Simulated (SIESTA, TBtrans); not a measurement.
# Transport through 13 atomic layers of ZnS(001), S-terminated, between Pt(100) leads (relaxed at zero bias, lead layers held)

Which level of theory is enough for the transmission of 13 atomic layers of ZnS(001), S-terminated, between Pt(100) leads (relaxed at zero bias, lead layers held)? The current runs along the third cell vector; the first and last atoms are layers of the leads.

Main program and level: SIESTA 5.4.2 and TBtrans 5.4.2; PBE, numerical atomic orbitals (DZP), PseudoDojo norm-conserving files converted to PSML; other levels are named step by step, in the first sound run; inputs show where later runs differ.

## (1) The structure

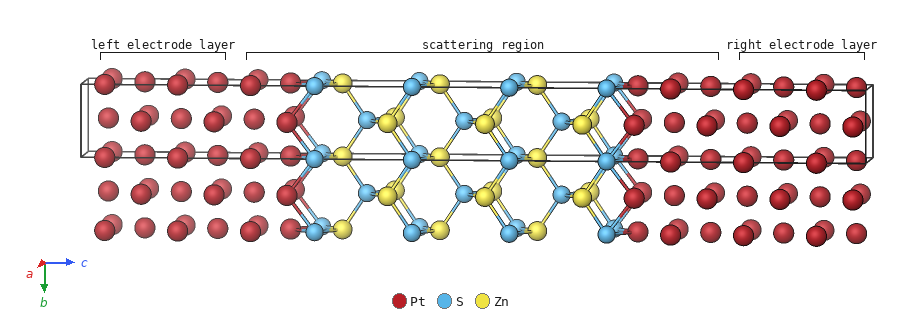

The cell as given, from the side, with the c axis across the page (platinum red, sulfur blue, zinc yellow). 1×2×1 cells are drawn. Some periodic images of atoms are drawn too.

The cell holds 39 atoms: 26 Pt, 7 S and 6 Zn. Cell: a = 3.970 Å, b = 3.970 Å, c = 42.733 Å, α = 90.0°, β = 90.0°, γ = 90.0°. Regions: left electrode layer, 8 atoms (8 Pt); scattering region, 23 atoms (10 Pt, 7 S and 6 Zn); right electrode layer, 8 atoms (8 Pt). The structure's axis is c.

## (2) Relaxing the channel

The cell was put together by a script, and a conductance hangs on how the channel binds, so the channel relaxes first, in a cell of fixed length. The input lists the atoms that are held; the electrode layers are among them, since they must match the electrode run.

RELAX.fdf

```
SystemLabel RELAX
NumberOfAtoms 39
NumberOfSpecies 3
%block ChemicalSpeciesLabel
  1 78 Pt
  2 16 S
  3 30 Zn
%endblock ChemicalSpeciesLabel
LatticeConstant 1.0 Ang
%block LatticeVectors
  3.970000 0.000000 0.000000
  0.000000 3.970000 0.000000
  0.000000 0.000000 42.732621
%endblock LatticeVectors
AtomicCoordinatesFormat Ang
%block AtomicCoordinatesAndAtomicSpecies
  0.000000 0.000000 0.992500 1
  1.985000 1.985000 0.992500 1
  1.985000 0.000000 2.977500 1
  0.000000 1.985000 2.977500 1
  0.000000 0.000000 4.962500 1
  1.985000 1.985000 4.962500 1
  1.985000 0.000000 6.947500 1
  0.000000 1.985000 6.947500 1
  0.000000 0.000000 8.932500 1
  1.985000 1.985000 8.932500 1
  1.985000 0.000000 10.917500 1
  0.000000 1.985000 10.917500 1
  0.000000 0.000000 12.420788 2
  1.985000 0.000000 13.746292 3
  1.985000 1.985000 15.071796 2
  0.000000 1.985000 16.397299 3
  0.000000 0.000000 17.722803 2
  1.985000 0.000000 19.048307 3
  1.985000 1.985000 20.373810 2
  0.000000 1.985000 21.699314 3
  0.000000 0.000000 23.024818 2
  1.985000 0.000000 24.350322 3
  1.985000 1.985000 25.675825 2
  0.000000 1.985000 27.001329 3
  0.000000 0.000000 28.326833 2
  1.985000 0.000000 29.830121 1
  0.000000 1.985000 29.830121 1
  0.000000 0.000000 31.815121 1
  1.985000 1.985000 31.815121 1
  1.985000 0.000000 33.800121 1
  0.000000 1.985000 33.800121 1
  0.000000 0.000000 35.785121 1
  1.985000 1.985000 35.785121 1
  1.985000 0.000000 37.770121 1
  0.000000 1.985000 37.770121 1
  0.000000 0.000000 39.755121 1
  1.985000 1.985000 39.755121 1
  1.985000 0.000000 41.740121 1
  0.000000 1.985000 41.740121 1
%endblock AtomicCoordinatesAndAtomicSpecies
XC.Functional GGA
XC.Authors PBE
PAO.BasisSize DZP
PAO.EnergyShift 0.01 Ry
PAO.SplitNorm 0.15
Mesh.Cutoff 200 Ry
ElectronicTemperature 1200 K
Spin non-polarized
MaxSCFIterations 100
SCF.MustConverge false
SCF.DM.Tolerance 0.001
SCF.H.Tolerance 0.01 eV
SCF.Mixer.Method Pulay
SCF.Mixer.Weight 0.1
SCF.Mixer.History 8
WriteMullikenPop 1
%block kgrid.MonkhorstPack
  4 0 0 0.0
  0 4 0 0.0
  0 0 1 0.0
%endblock kgrid.MonkhorstPack
Diag.ParallelOverK true
MD.TypeOfRun Broyden
MD.Steps 14
MD.MaxForceTol 0.1 eV/Ang
MD.MaxDispl 0.15 Ang
Geometry.Must.Converge false
WriteForces true
WriteMDXmol true
%block Geometry.Constraints
  atom [1 -- 8]
  atom [32 -- 39]
%endblock Geometry.Constraints
```

Launch:

```bash
$ OMP_NUM_THREADS=1 mpirun -n 4 siesta RELAX.fdf > relax.out
```

What it wrote:

```text
[set-up: chosen lines alone; mixer, timer, moment and ruler lines and repeats of a warning are left out throughout]
                           *  WELCOME TO SIESTA  *
reinit: Reading from file RELAX.fdf
reinit: System Label: RELAX
Semicore shell(s) with  8 electrons included in the valence for Pt
Semicore shell(s) with  8 electrons included in the valence for Zn
%block PAO.Basis                 # Define Basis set
# WARNING: This information might be incomplete!
Pt                    5                    # Species label, number of l-shells
 n=5   0   1                         # n, l, Nzeta
   2.496
   1.000
 n=6   0   2                         # n, l, Nzeta
   6.393      4.658
   1.000      1.000
 n=5   1   1                         # n, l, Nzeta
   2.949
   1.000
 n=6   1   1                         # n, l, Nzeta
   6.393
   1.000
 n=5   2   2                         # n, l, Nzeta
   4.859      3.270
   1.000      1.000
S                     2                    # Species label, number of l-shells
 n=3   0   2                         # n, l, Nzeta
   4.449      3.085
   1.000      1.000
 n=3   1   2 P   1                   # n, l, Nzeta, Polarization, NzetaPol
   5.501      3.851
   1.000      1.000
Zn                    5                    # Species label, number of l-shells
 n=3   0   1                         # n, l, Nzeta
   2.063
   1.000
 n=4   0   2                         # n, l, Nzeta
   5.524      3.917
   1.000      1.000
 n=3   1   1                         # n, l, Nzeta
   2.281
   1.000
 n=4   1   1                         # n, l, Nzeta
   5.524
   1.000
 n=3   2   2                         # n, l, Nzeta
   3.525      2.132
   1.000      1.000
%endblock PAO.Basis
siesta: System type = bulk
initatomlists: Number of atoms, orbitals, and projectors:     39   699  1066
redata: Spin configuration                          = none
redata: Mesh Cutoff                                 =   200.0000 Ry
redata: Max. number of SCF Iter                     =      100
Total number of electrons:   630.000000
siesta: k-grid: Number of k-points = 11
  [ 1 -- 8 ]
  [ 32 -- 39 ]
                        Begin Broyden opt. move =      0
Attempting to read DM from file... Failed...
InitMesh: MESH = 36 x 36 x 384 = 497664
InitMesh: Mesh cutoff (required, used) =   200.000   223.175 Ry
[...]
iscf     Eharris(eV)        E_KS(eV)     FreeEng(eV)     dDmax    Ef(eV) dHmax(eV)
   scf:    1  -127992.051729  -128380.127201  -128381.631540  1.107673  0.378475 42.422464
   scf:    2  -102476.859876  -120035.248587  -120036.563465  0.895978 -0.433309680.289043
   scf:    3  -130046.551648  -128403.910975  -128405.325024  0.628238 -0.261905 72.746125
   scf:    4  -127077.662143  -128163.262029  -128164.552585  0.298418 -0.497836154.669880
   scf:    5  -125590.488073  -127528.020527  -127529.241589  0.427459 -0.649015247.035288
   scf:    6  -127917.480258  -128369.555839  -128370.848339  0.390330 -0.782866 97.328787
   scf:    7  -128544.381054  -128573.779769  -128575.290750  0.358496 -1.442899 14.785873
   scf:    8  -128573.641967  -128577.204120  -128578.688796  0.102898 -1.727711 16.856954
   scf:    9  -128578.171871  -128579.819524  -128581.311308  0.033553 -1.770128 14.601790
   scf:   10  -128585.205325  -128583.822794  -128585.346424  0.064573 -1.933334  8.980489
   scf:   11  -128522.597228  -128565.775667  -128567.298816  0.092235 -1.874156 27.770294
   scf:   12  -128556.250785  -128574.035288  -128575.561157  0.075119 -1.967855 23.119248
[... 120 or more further cycles, with the geometry moves between them ...]
   scf:   11  -128587.097297  -128587.078590  -128588.635522  0.010883 -1.945891  1.963921
   scf:   12  -128587.136736  -128587.144987  -128588.702028  0.004106 -1.944072  0.376294
   scf:   13  -128587.146671  -128587.147018  -128588.704233  0.000770 -1.942793  0.105453
   scf:   14  -128587.131104  -128587.142908  -128588.699454  0.001947 -1.944627  0.506633
   scf:   15  -128587.143749  -128587.146999  -128588.704001  0.001407 -1.942394  0.175060
   scf:   16  -128587.147091  -128587.147603  -128588.704624  0.000293 -1.942067  0.073185
   scf:   17  -128587.147422  -128587.147662  -128588.704665  0.000226 -1.941664  0.067485
   scf:   18  -128587.147924  -128587.147843  -128588.704743  0.000200 -1.941163  0.046597
   scf:   19  -128587.147552  -128587.147732  -128588.704680  0.000113 -1.941057  0.072017
   scf:   20  -128587.147697  -128587.147719  -128588.704642  0.000134 -1.941510  0.071100
   scf:   21  -128587.147824  -128587.147782  -128588.704745  0.000300 -1.940730  0.054155
   scf:   22  -128587.147760  -128587.147814  -128588.704829  0.000404 -1.939748  0.005322
SCF Convergence by DM+H criterion
max |DM_out - DM_in|         :     0.0004042601
max |H_out - H_in|      (eV) :     0.0053221687
SCF cycle converged after 22 iterations
[...]
siesta: E_KS(eV) =          -128587.1478
[...]
Max    0.092995    constrained
[...]
outcoor: Relaxed atomic coordinates (Ang):
[...]
siesta: Final energy (eV):
siesta:  Band Struct. =  -20739.559291
siesta:       Kinetic =   42225.737439
siesta:       Hartree =  180611.104390
siesta:         Edftu =       0.000000
siesta:       Eso     =       0.000000
siesta:    Ext. field =       0.000000
siesta:         Exch. =  -19818.395615
siesta:         Corr. =   -1266.010133
siesta:     Bulk bias =       0.000000
siesta:   Exch.-corr. =  -21084.405748
siesta:  Ion-electron = -407418.145215
siesta:       Ion-ion =   77078.561320
siesta:       Ekinion =       0.000000
siesta: D3 dispersion =       0.000000
siesta:         Total = -128587.147814
siesta:         Fermi =      -1.939748
[...]
WARNING: BASIS_ENTHALPY and BASIS_HARRIS_ENTHALPY files are deprecated. They will be removed in future releases.
[...]
Job completed
Job completed
```

It took 9.5 min on 4 MPI ranks of Arm Neoverse V2, shared host; peak memory 1.2 GiB.

Relaxation path:

```
step  energy less that of the first step (eV)
   1                                   0.0000
   2                                  -0.0579
   3                                  -0.1575
   4                                  -0.1834
   5                                  -0.1880
```

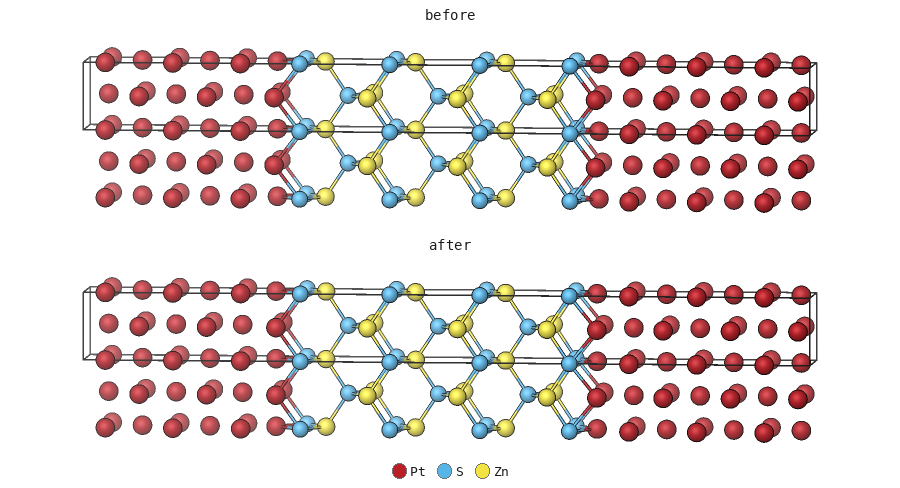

The structure before and after the relaxation, drawn at the same scale.

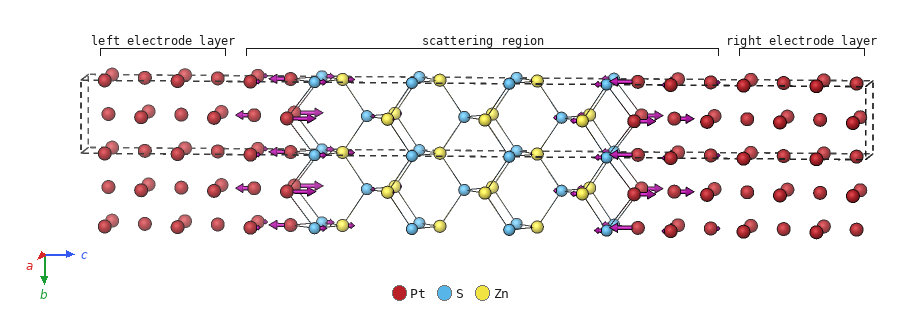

Displacements in the relaxation, exaggerated; the longest in the cell stands for 0.11 Å. 1×2×1 cells are drawn. Some periodic images of atoms are drawn too.

The atoms that moved most (Å):

```
atom     dx     dy      dz  length
Pt12  0.000  0.000   0.111   0.111
Pt26  0.000  0.000  -0.109   0.109
Pt11  0.000  0.000  -0.079   0.079
Pt27  0.000  0.000   0.077   0.077
Pt29  0.000  0.000   0.069   0.069
Pt10  0.000  0.000  -0.064   0.064
 S13  0.000  0.000   0.037   0.037
 S25  0.000  0.000  -0.037   0.037
```

Final coordinates:

```xyz
39
Lattice="3.9700 0.0000 0.0000 0.0000 3.9700 0.0000 0.0000 0.0000 42.7326" Properties=species:S:1:pos:R:3 pbc="T T T"
Pt    0.0000    0.0000    0.9925
Pt    1.9850    1.9850    0.9925
Pt    1.9850    0.0000    2.9775
Pt    0.0000    1.9850    2.9775
Pt    0.0000    0.0000    4.9625
Pt    1.9850    1.9850    4.9625
Pt    1.9850    0.0000    6.9475
Pt    0.0000    1.9850    6.9475
Pt    0.0000    0.0000    8.9539
Pt    1.9850    1.9850    8.8685
Pt    1.9850    0.0000   10.8390
Pt    0.0000    1.9850   11.0285
S     0.0000    0.0000   12.4576
Zn    1.9850    0.0000   13.7797
S     1.9850    1.9850   15.0886
Zn    0.0000    1.9850   16.4062
S     0.0000    0.0000   17.7256
Zn    1.9850    0.0000   19.0498
S     1.9850    1.9850   20.3745
Zn    0.0000    1.9850   21.7006
S     0.0000    0.0000   23.0231
Zn    1.9850    0.0000   24.3423
S     1.9850    1.9850   25.6592
Zn    0.0000    1.9850   26.9686
S     0.0000    0.0000   28.2902
Pt    1.9850    0.0000   29.7207
Pt    0.0000    1.9850   29.9071
Pt    0.0000    0.0000   31.7982
Pt    1.9850    1.9850   31.8842
Pt    1.9850    0.0000   33.8187
Pt    0.0000    1.9850   33.8056
Pt    0.0000    0.0000   35.7851
Pt    1.9850    1.9850   35.7851
Pt    1.9850    0.0000   37.7701
Pt    0.0000    1.9850   37.7701
Pt    0.0000    0.0000   39.7551
Pt    1.9850    1.9850   39.7551
Pt    1.9850    0.0000   41.7401
Pt    0.0000    1.9850   41.7401
```

Numbers from this step:

| Quantity | Value |
| --- | --- |
| free energy | -128588.7048 eV |
| Fermi energy | -1.940 eV |
| orbitals | 699 |
| largest force component on a free atom | 0.09299 eV/Å |
| geometry steps | 6 |

The path lists 5 of the run's 6 geometries; the energy of the last one is missing from the table. From the first geometry to the last the energy changes by -0.197 eV.

## (3) The electrode

This step: PBE, numerical atomic orbitals (DZP), PseudoDojo norm-conserving files converted to PSML; periodic bulk run (SIESTA 5.4.2).

System of this step: principal layer of the lead. The cell holds 8 atoms: 8 Pt. Its edges and angles: a = 3.970 Å, b = 3.970 Å, c = 7.940 Å, α = 90.0°, β = 90.0°, γ = 90.0°. The structure's axis is c.

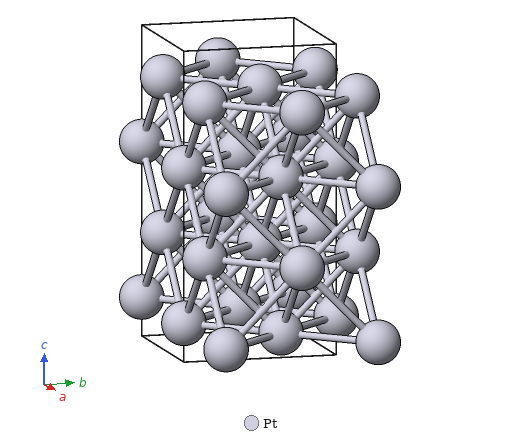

The cell of this step (platinum light grey). 2×1×1 cells are drawn. Some periodic images of atoms are drawn too.

The half-infinite leads enter through self-energies, which come from the Hamiltonian of one bulk principal layer. This run also gives the lead's Fermi level, to which the junction is matched.

ELEC.fdf

```
SystemLabel ELEC
NumberOfAtoms 8
NumberOfSpecies 3
%block ChemicalSpeciesLabel
  1 78 Pt
  2 16 S
  3 30 Zn
%endblock ChemicalSpeciesLabel
LatticeConstant 1.0 Ang
%block LatticeVectors
  3.970000 0.000000 0.000000
  0.000000 3.970000 0.000000
  0.000000 0.000000 7.940000
%endblock LatticeVectors
AtomicCoordinatesFormat Ang
%block AtomicCoordinatesAndAtomicSpecies
  0.000000 0.000000 0.992500 1
  1.985000 1.985000 0.992500 1
  1.985000 0.000000 2.977500 1
  0.000000 1.985000 2.977500 1
  0.000000 0.000000 4.962500 1
  1.985000 1.985000 4.962500 1
  1.985000 0.000000 6.947500 1
  0.000000 1.985000 6.947500 1
%endblock AtomicCoordinatesAndAtomicSpecies
XC.Functional GGA
XC.Authors PBE
PAO.BasisSize DZP
PAO.EnergyShift 0.01 Ry
PAO.SplitNorm 0.15
Mesh.Cutoff 300 Ry
ElectronicTemperature 300 K
Spin non-polarized
MaxSCFIterations 200
SCF.MustConverge true
SCF.DM.Tolerance 0.0001
SCF.H.Tolerance 0.001 eV
SCF.Mixer.Method Pulay
SCF.Mixer.Weight 0.05
SCF.Mixer.History 10
WriteMullikenPop 1
%block kgrid.MonkhorstPack
  8 0 0 0.0
  0 8 0 0.0
  0 0 12 0.0
%endblock kgrid.MonkhorstPack
Diag.ParallelOverK true
TS.HS.Save true
TS.DE.Save true
```

Launch:

```bash
$ OMP_NUM_THREADS=1 mpirun -n 4 siesta ELEC.fdf > periodic.lead.out
```

What it wrote:

```text
[set-up: chosen lines alone; mixer, timer, moment and ruler lines and repeats of a warning are left out throughout]
                           *  WELCOME TO SIESTA  *
reinit: Reading from file ELEC.fdf
reinit: System Label: ELEC
Semicore shell(s) with  8 electrons included in the valence for Pt
Semicore shell(s) with  8 electrons included in the valence for Zn
%block PAO.Basis                 # Define Basis set
# WARNING: This information might be incomplete!
Pt                    5                    # Species label, number of l-shells
 n=5   0   1                         # n, l, Nzeta
   2.496
   1.000
 n=6   0   2                         # n, l, Nzeta
   6.393      4.658
   1.000      1.000
 n=5   1   1                         # n, l, Nzeta
   2.949
   1.000
 n=6   1   1                         # n, l, Nzeta
   6.393
   1.000
 n=5   2   2                         # n, l, Nzeta
   4.859      3.270
   1.000      1.000
S                     2                    # Species label, number of l-shells
 n=3   0   2                         # n, l, Nzeta
   4.449      3.085
   1.000      1.000
 n=3   1   2 P   1                   # n, l, Nzeta, Polarization, NzetaPol
   5.501      3.851
   1.000      1.000
Zn                    5                    # Species label, number of l-shells
 n=3   0   1                         # n, l, Nzeta
   2.063
   1.000
 n=4   0   2                         # n, l, Nzeta
   5.524      3.917
   1.000      1.000
 n=3   1   1                         # n, l, Nzeta
   2.281
   1.000
 n=4   1   1                         # n, l, Nzeta
   5.524
   1.000
 n=3   2   2                         # n, l, Nzeta
   3.525      2.132
   1.000      1.000
%endblock PAO.Basis
siesta: System type = bulk
initatomlists: Number of atoms, orbitals, and projectors:      8   152   256
redata: Spin configuration                          = none
redata: Mesh Cutoff                                 =   300.0000 Ry
redata: Max. number of SCF Iter                     =      200
Total number of electrons:   144.000000
siesta: k-grid: Number of k-points = 424
Attempting to read DM from file... Failed...
InitMesh: MESH = 48 x 48 x 90 = 207360
InitMesh: Mesh cutoff (required, used) =   300.000   355.096 Ry
[...]
iscf     Eharris(eV)        E_KS(eV)     FreeEng(eV)     dDmax    Ef(eV) dHmax(eV)
   scf:    1   -28371.127373   -28402.120645   -28402.149347  1.024533  0.466691  9.488851
   scf:    2   -28409.007988   -28405.614736   -28405.644278  0.077536  0.211273  8.510720
   scf:    3   -28426.274392   -28419.865586   -28419.902505  0.588561 -2.044163  0.101860
   scf:    4   -28419.871325   -28419.872344   -28419.909075  0.014690 -1.982768  0.155258
   scf:    5   -28419.874592   -28419.873744   -28419.911260  0.011533 -2.054573  0.011317
   scf:    6   -28419.873745   -28419.873745   -28419.911264  0.000118 -2.055221  0.009503
   scf:    7   -28419.873738   -28419.873744   -28419.911273  0.000676 -2.060501  0.000355
mix: Pulay -- inversion failed, > SVD [rank/size] 3 / 6
   scf:    8   -28419.873744   -28419.873744   -28419.911273  0.000019 -2.060435  0.000077
SCF Convergence by DM+H criterion
max |DM_out - DM_in|         :     0.0000192685
max |H_out - H_in|      (eV) :     0.0000774602
SCF cycle converged after 8 iterations
[...]
siesta: E_KS(eV) =           -28419.8737
[...]
Max    0.005025    constrained
[...]
siesta: Final energy (eV):
siesta:  Band Struct. =   -4672.665857
siesta:       Kinetic =    8100.713363
siesta:       Hartree =    4254.473955
siesta:         Edftu =       0.000000
siesta:       Eso     =       0.000000
siesta:    Ext. field =       0.000000
siesta:         Exch. =   -4855.865259
siesta:         Corr. =    -313.940213
siesta:     Bulk bias =       0.000000
siesta:   Exch.-corr. =   -5169.805471
siesta:  Ion-electron =  -17576.542011
siesta:       Ion-ion =  -18028.713579
siesta:       Ekinion =       0.000000
siesta: D3 dispersion =       0.000000
siesta:         Total =  -28419.873744
siesta:         Fermi =      -2.060435
[...]
WARNING: BASIS_ENTHALPY and BASIS_HARRIS_ENTHALPY files are deprecated. They will be removed in future releases.
[...]
Mulliken Atomic Populations:
Atom #   charge [q] valence [e]  Species
     1     0.000000   18.000000  Pt
     2    -0.000000   18.000000  Pt
     3     0.000000   18.000000  Pt
     4    -0.000000   18.000000  Pt
     5     0.000000   18.000000  Pt
     6    -0.000000   18.000000  Pt
     7     0.000000   18.000000  Pt
     8    -0.000000   18.000000  Pt
--------------------
 Total     0.000000
[...]
Job completed
Job completed
```

The job ended after 21 s (4 MPI ranks; peak memory 0.84 GiB).

Numbers from this step:

* free energy: -28419.9113 eV
* Fermi energy: -2.060 eV
* orbitals: 152
* largest coupling past the next principal layer: 0 eV

SIESTA lists orbital radii in bohr. The longest on the lead's atoms, 6.39 bohr, is 3.38 Å, so two such orbitals overlap up to 6.77 Å; the nearest atoms of layers two apart are 10.12 Å apart. The projectors of the pseudopotentials let the Hamiltonian reach a little farther than the overlap.

A principal layer may touch only the next one. The stored Hamiltonian has no element past the next layer.

[end of part 1 of 3]

[Logs are printed without paths, hosts, clocks, repeated set-up lines and the standing remarks that a program may print on its own settings, such as how far it seeks lower states.]

[Hosts, paths, dates, database ids (printed as entryN), source tags and the programs' standing remarks are cut or masked in the printed files.]

[The hand estimate by Mott's formula is printed only where it lies within 25 % of the full integral.]
